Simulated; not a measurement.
**NH₃···H₅NSi: density, localisation and related maps**

```yaml
atoms:
  - { symbol: N, position_ang: [0.0293, 0.0193, -2.2258] }
  - { symbol: H, position_ang: [0.8467, 0.0796, -2.8205] }
  - { symbol: H, position_ang: [-0.6371, -0.5870, -2.6882] }
  - { symbol: H, position_ang: [-0.3817, 0.9446, -2.1893] }
  - { symbol: Si, position_ang: [-0.3436, 0.2588, 1.8410] }
  - { symbol: N, position_ang: [0.7534, -0.4825, 0.7578] }
  - { symbol: H, position_ang: [0.3005, 0.3997, 3.1754] }
  - { symbol: H, position_ang: [-0.6818, 1.6048, 1.3022] }
  - { symbol: H, position_ang: [-1.6433, -0.4484, 2.0711] }
  - { symbol: H, position_ang: [0.5550, -0.4431, -0.2402] }
  - { symbol: H, position_ang: [1.2026, -1.3458, 1.0166] }
```

Geometry: PBE0-D4/def2-TZVP.

Method: RKS PBE0-D4/def2-TZVPPD.

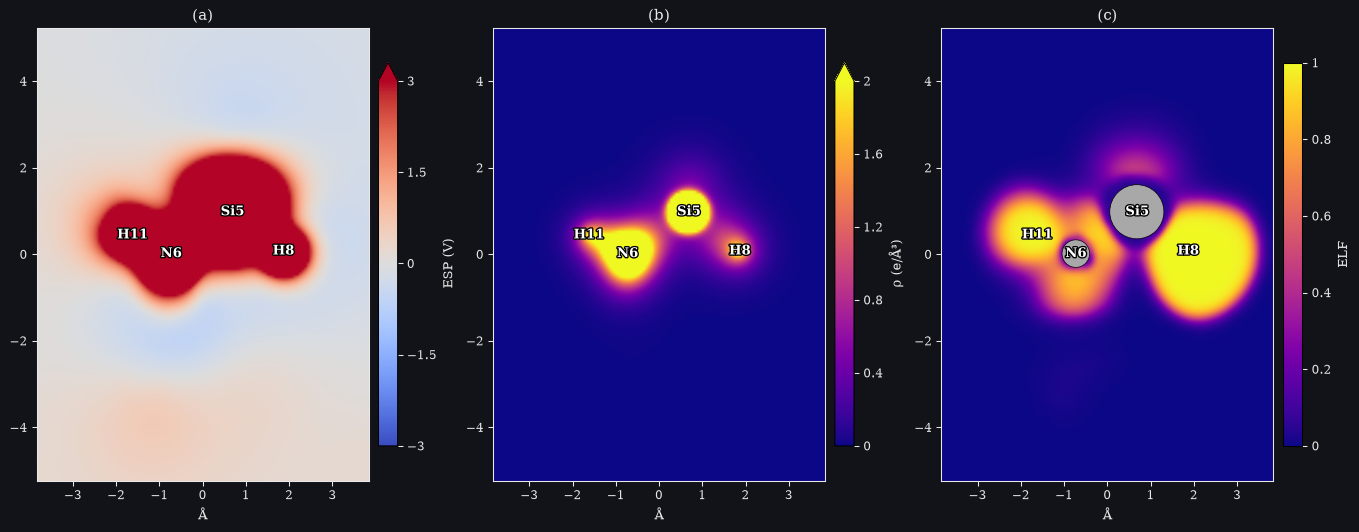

Figure 1. (a) electrostatic potential; (b) total electron density; (c) ELF on the plane of atoms N6, Si5 and H8. Grey discs cover the atomic cores in the ELF map.

### What do the fields say about this system?

The section cuts through Si, N and H sites.
Si–N (1.71 Å): the density is about 1.1 e/Å³ at the midpoint; the ELF peaks at about 0.90 between the atoms (a shared but strongly polarised pair).
N–H (1.01 Å): ρ at the midpoint is about 2.9 e/Å³; the ELF climbs to about 1 towards the hydrogen, as it does in any bond to H: a covalent bond by its length.
Si–H (1.49 Å): ρ at the midpoint is about 0.8 e/Å³; the ELF climbs to about 1 towards the hydrogen.
Outside the dense part of the complex the potential is most negative (−0.6 V) near H10, which lies off the plane.

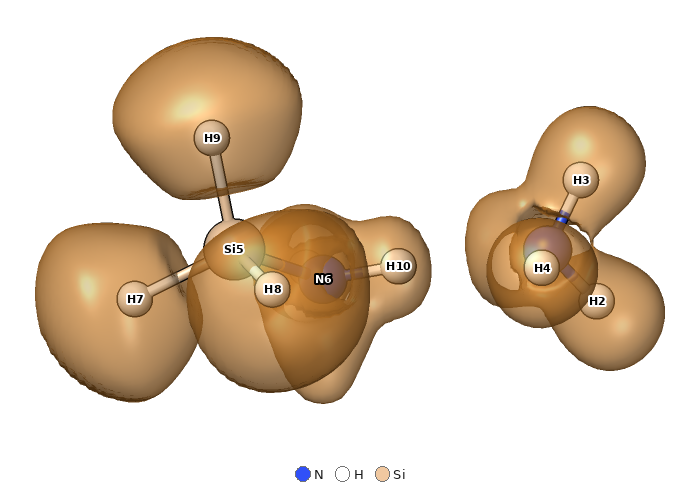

Figure 2. Isosurface of the electron localisation function at 0.75 (orange), seen from one side. Core shells and regions of very low density are left out.

### What do the ELF domains correspond to?

At this value the surface marks out three regions around hydrogen nuclei and two joined regions spread over several atoms (H, N), in which their bonds and any lone pairs are merged.


N1···H10 (2.11 Å): the ELF dips to about 0.10 between them (a closed-shell contact with the geometry of a hydrogen bond).

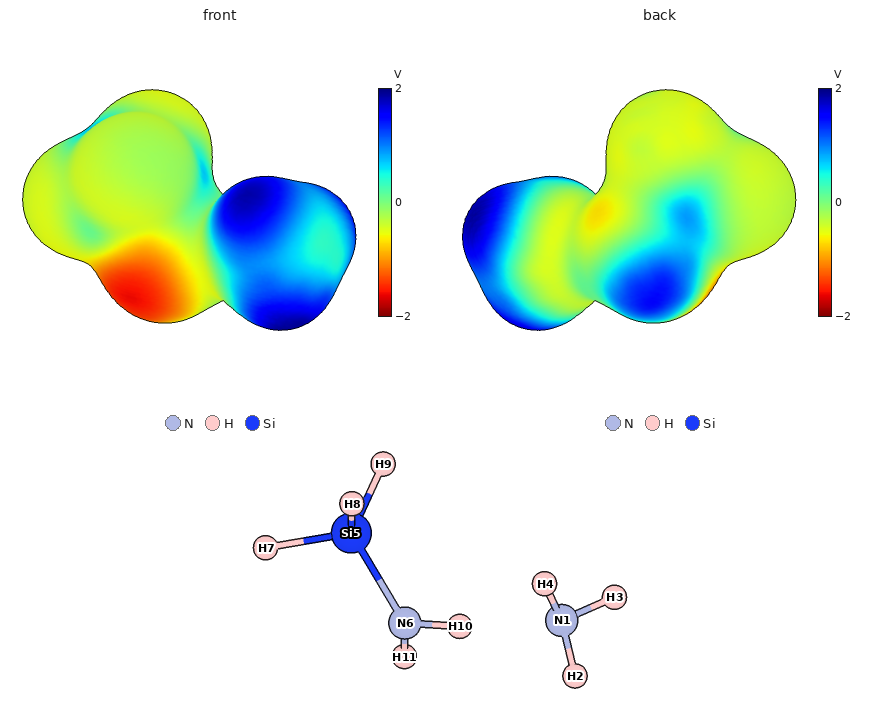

Figure 3. The molecular electrostatic potential painted on the density surface at 0.002 e/bohr³, seen from the front and from behind; red is negative and blue positive. The bare structure is drawn below in the same view.

### Where is the surface potential most negative and most positive?

The most negative region (about −1.6 V, or −37 kcal/mol for a unit charge) lies over N6, the most positive (about +1.9 V, or +44 kcal/mol for a unit charge) over H2, H3 and H4. N6 is a likely acceptor of a hydrogen bond.

Cost: the PBE0-D4/def2-TZVPPD run behind this (11 atoms in its input) took 1.8 s (wall time) on 4 threads of Arm Neoverse V2. Command: `dft run in.yaml --threads 4 --pin off --events-out ev --progress --plain --max-ram 9574MiB`. The host was shared, so the time is rough. The program was a development build.
